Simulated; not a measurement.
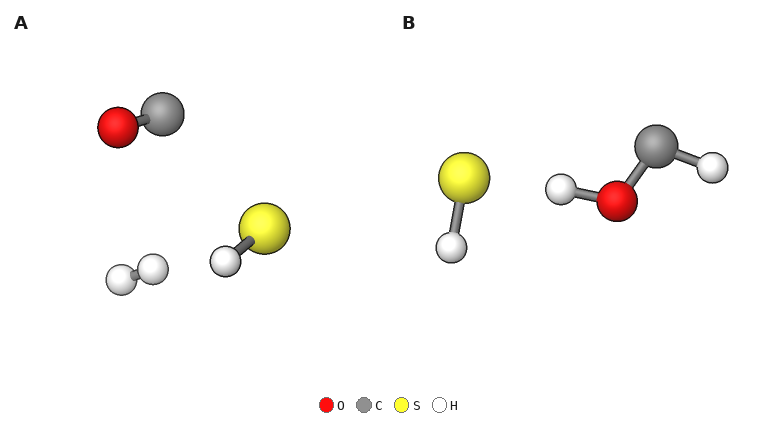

2 stationary structures of one formula. Charge −1, singlet. Geometries: PBE0-D4/def2-TZVPD. Electronic energies: RHF-CCSD(T) (frozen core)/def2-TZVPPD, without zero-point energy. No frequency run is at hand to confirm each as a minimum.

Which is lowest in energy, and by how much?

Answer. A is lowest (C1); B lies 26.3 kcal/mol above it (Cs).

Of two timed runs behind this (CCSD(T)/def2-TZVPPD; inputs of 6 atoms), the shorter needed 30 s of wall time and the longer 31 s, on 2 threads of Arm Neoverse V2. The hosts were shared, and the program was a development build.
